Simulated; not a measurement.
# Calibrating wB97M-V/def2-TZVPP on molecular compounds of N

The atomisation energy (no zero-point term) in kJ/mol of 7 molecular compounds of N: x at wB97M-V/def2-TZVPP, y at CCSD(T)/CBS estimate. Shapes, held fixed at every level: PBE0-D4/def2-TZVP. Flexible molecules stand in one conformer, not always the lowest. Programs: an electronic-structure code.

| molecule | x (kJ/mol) | y (kJ/mol) |
| --- | --- | --- |
| CH7B2N (SMILES BN(B)C) | 4138 | 4096 |
| CH8ClNSi2 (SMILES CN([SiH3])[SiH2]Cl) | 4397 | ? |
| BSi3NH9Cl (SMILES BN([SiH2][SiH3])[SiH2]Cl) | 4919 | 4898 |
| C3H8ClNSi (SMILES C=CN(C)[SiH2]Cl) | 5326 | 5302 |
| C2H11NSi2 (SMILES C[SiH2]N(C)[SiH3]) | 5590 | 5577 |
| C3H14BNSi2 (SMILES BN([SiH2]C)[SiH](C)C) | 7814 | 7777 |
| C6H16BN (SMILES BN(CC)C(C)(C)C) | 9489 | 9445 |

Fit y = c + s·x to the known rows and predict y for CH8ClNSi2.


1. Means of the 6 rows: x = 6212.67, y = 6182.5.
2. Σ(Δx)² = 20450335, Σ(Δx·Δy) = 20390605, so the slope is 20390605/20450335 = 0.99708.
3. Intercept: 6182.5 − (0.99708) × 6212.67 = -12.0. The largest residual of the fit is 18.
4. CH8ClNSi2: -12.0 + 0.99708 × 4397 = 4372 kJ/mol.

CCSD(T)/CBS estimate gives 4385 kJ/mol, so the prediction is off by -13 kJ/mol, within the largest residual. Uncorrected, wB97M-V/def2-TZVPP misses CH8ClNSi2 by +12 kJ/mol, and the other rows by 30 on average. The line doesn't help this one. Left out in turn, the other rows are missed by 13 kJ/mol on average, so much of the error is systematic among these molecules. The CBS estimate extrapolates MP2 from def2-TZVPP and def2-QZVPP and adds CCSD(T) − MP2 in the triple-zeta set, cores frozen.

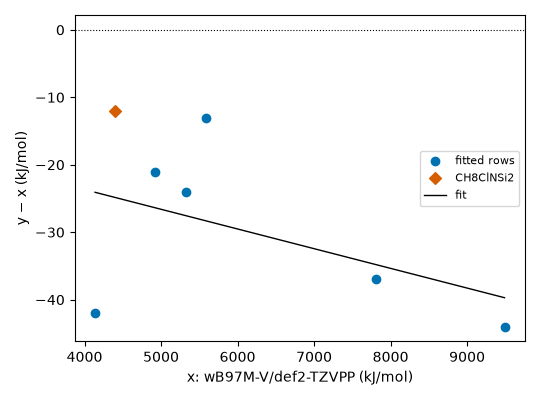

The correction y − x against x, with the fitted line and the withheld molecule.

Cost: 21 timed runs behind this (inputs of 11 to 24 atoms) took 4 to 78 s of wall time each (median 9.5 s), on 2 to 4 threads of AMD EPYC 7R13 or AMD EPYC 9R45 (where recorded), plus one NVIDIA H100 GPU for 16 of the runs. Some hosts and some GPUs were shared with other jobs. The program was a development build.
